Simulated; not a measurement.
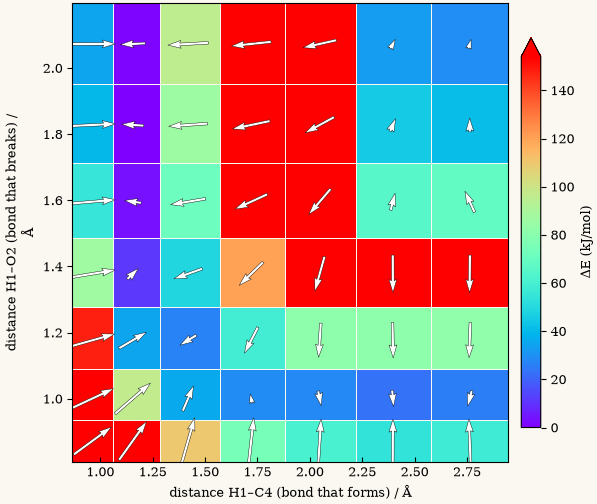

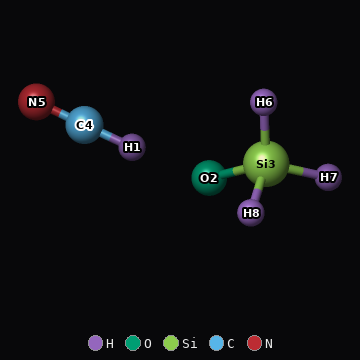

Energy landscape of the reacting system CH4NOSi (fragments H₄OSi + CN where the first distance is long, CHN + H₃OSi where the second is long), spin multiplicity 2. 
- First axis: distance H1–C4 (bond that forms). Second axis: distance H1–O2 (bond that breaks).
- Relaxed at each point: all other coordinates.
- Grid: 7 × 7 points.
- Points are written as (first, second).
- Energies: kJ/mol, counted from the lowest grid point.
- Energies and slopes of some neighbouring points disagree (a jump in structure or state, or too coarse a mesh).
- These are results of an electronic-structure code, UKS PBE-D4/def2-SVP, not measurements.

In the figure: one coloured cell a grid point, arrows along the force (downhill), their lengths compressed, one colour for all values above the top of the scale. The second picture is the structure at the lowest point.

**Summarise what can be read from the map.**

The lowest grid point is at (1.155 Å, 1.828 Å). Some other grid points that lie below all their computed neighbours, which need not make them true minima: (2.396 Å, 1.001 Å) (23 kJ/mol higher). The energy also falls towards the edge at (2.763 Å, 2.073 Å) (29 kJ/mol above the lowest), where a further well may lie outside the range. The highest grid point, (0.963 Å, 0.873 Å), lies 422 kJ/mol above the lowest.

The input of one point:

```yaml
crystal:
  periodic: [false, false, false]
  atoms:
    - { symbol: H, position_ang: [-0.894427, -0.948411, -1.024262] }
    - { symbol: O, position_ang: [0.411674, -0.856186, 0.251347] }
    - { symbol: Si, position_ang: [1.00212, 0.486217, 1.049491] }
    - { symbol: C, position_ang: [-1.716064, -0.600355, -1.757607] }
    - { symbol: "N", position_ang: [-2.554972, -0.298416, -2.515467] }
    - { symbol: H, position_ang: [0.015159, 1.141475, 1.976788] }
    - { symbol: H, position_ang: [1.755826, 1.448581, 0.172495] }
    - { symbol: H, position_ang: [1.980678, -0.372906, 1.847312] }
magnetization:
  spin_polarized: true
  initial_magnetization: 1
basis:
  gaussian: { orbitals: def2-SVP }
hamiltonian:
  xc: pbe
  dispersion: d4
output:
  forces: true
relax:
  f_tol: 0.02
  max_steps: 50
  escape_saddle: false
  constraints: [{ distance: [0, 3] }, { distance: [0, 1] }]
```

Each point was launched as `dft run input.yaml --threads 1 --pin off --max-ram 2560MiB --backend cpu --events-out ev --progress --plain --runs-dir out`. Time for the 49 points that were run: 71 min on 1 thread of Arm Neoverse N1, with other jobs on the host.
